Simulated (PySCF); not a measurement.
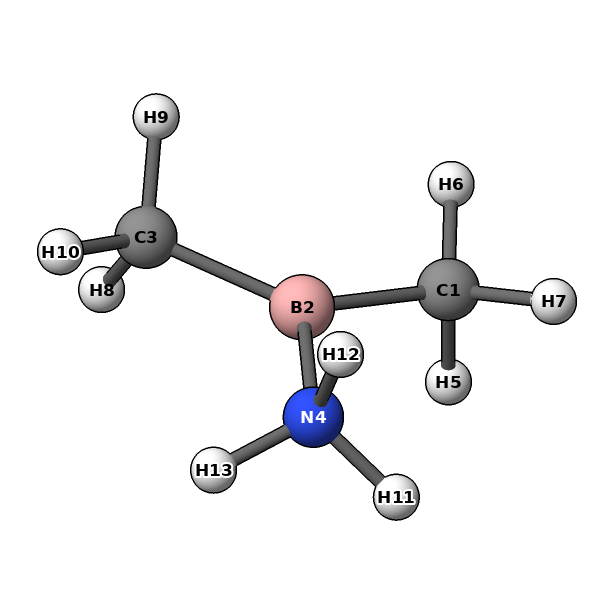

The questions are on isotropic NMR shieldings of the H atoms. The species has charge +1 and is a spin singlet. Computed geometry: PBE0-D3(BJ)/def2-SVP optimisation. No frequency run is at hand to confirm it as a minimum. Properties computed with GIAO PBE0/pcSseg-1 NMR shielding, non-relativistic, gas phase (PySCF 2.14.0).

Question: Which H atom is the most shielded (lowest chemical shift)?

Answer: H10 (30.00 ppm).

Question: Which H atom is the least shielded (highest chemical shift)?

Answer: H13 (26.61 ppm).

Question: How wide is the range of H shifts?

Answer: 3.39 ppm.

Give the isotropic NMR shieldings of the H atoms atom by atom.

| atom | σ (ppm) |
| --- | --- |
| H5 | 29.95 |
| H6 | 28.94 |
| H7 | 29.92 |
| H8 | 29.46 |
| H9 | 28.96 |
| H10 | 30.00 |
| H11 | 26.66 |
| H12 | 27.13 |
| H13 | 26.61 |

The PBE0/pcSseg-1 NMR shielding run behind this (13 atoms in its input) took 7.2 s on one thread (processor not recorded).
